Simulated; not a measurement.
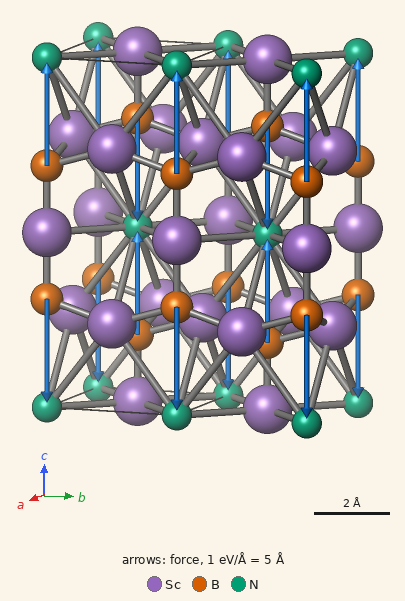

Starting geometry of a crystal of Sc$_{3}$B$_{2}$N (a generated structure, set up in I4/mmm) (coarse preliminary run) with the computed forces as blue arrows. Style: ball-and-stick. Shown: the conventional cell (2 times the calculation's cell), repeated 1 × 2 × 1 with one cell outlined, slightly off an axis. Lengths and directions refer to the drawn axes.

These are results of DFT PBE, scalar-relativistic, plane waves, PAW, not measurements.

Input
```yaml
crystal:
  lattice:
    - [-1.86365988, 1.86365988, 4.72463405]
    - [1.86365988, -1.86365988, 4.72463405]
    - [1.86365988, 1.86365988, -4.72463405]
  atoms:
    - { symbol: Sc, position: [0.75, 0.25, 0.5] }
    - { symbol: Sc, position: [0.5, 0.5, 0.0] }
    - { symbol: Sc, position: [0.25, 0.75, 0.5] }
    - { symbol: B, position: [0.69071102, 0.69071102, 0.0] }
    - { symbol: B, position: [0.30928898, 0.30928898, 0.0] }
    - { symbol: "N", position: [0.0, 0.0, 0.0] }
basis:
  ecutwfc: 420
kpoints:
  mp_grid: { grid: [6, 6, 6] }
hamiltonian:
  xc: pbe
scf:
  occupations: { method: gaussian, width: 0.1 }
  lower_state_search: "off"
output:
  forces: true
  stress: true
  eigenvalues: true
relax:
  adjacent_minimum: "off"
  f_tol: 0.04
  max_steps: 70
  cell: { stress_tol: 0.4 }
```

Launched with:
```bash
dft run input.yaml --threads 1 --pin off --max-ram 2560MiB --backend cpu --events-out ev --progress --plain --runs-dir out
```

Q: Is this structure relaxed? If not, where do the atoms go?

A: It isn't relaxed: the largest force vector, on B atoms, is 0.56 eV/Å. The atoms end up moving mostly along the starting forces (cosine between the two patterns 1.00). The largest moves relative to the cell, 0.93 Å, are those of B4 and B5. B5 goes along −c. Sc and N stay in place. The volume changes by +44.9 %, with a = b 3.727 → 5.045 Å (+35.4 %), c 9.449 → 7.474 Å (−20.9 %). Near-neighbour distances that change, for instance: B4–N6 2.923 → 1.385 Å, Sc2–N6 2.636 → 3.567 Å, Sc1–Sc3 2.636 → 3.567 Å, Sc1–B4 1.946 → 2.568 Å. New near contacts form: B4–N6 (2.92 → 1.39 Å), B5–N6 (2.92 → 1.39 Å). Near contacts open: Sc2–N6 (2.64 → 3.57 Å). Among the angles between lasting bonds that change: Sc1–B4–Sc2 106.7° → 79.2°, B4–Sc3–B4 146.5° → 158.3°, Sc1–B4–Sc1 146.5° → 158.3°. The space group stays I4/mmm (No. 139). After 17 accepted moves (19 points after the start) the energy has fallen by 12.998 eV per cell of the calculation. The largest force component goes from 0.56 to 0.00076 eV/Å. Pressure: 81.60 GPa at the start and 0.05 GPa at the end. At 2 points the geometry stayed and the basis and grid were re-selected for the new cell (energy shift of 0.674 eV per cell of the calculation at most each time). The run took 41 s on 1 thread of Intel(R) Xeon(R) 6975P-C (Granite Rapids), with other jobs on the host, peak memory 0.43 GiB.
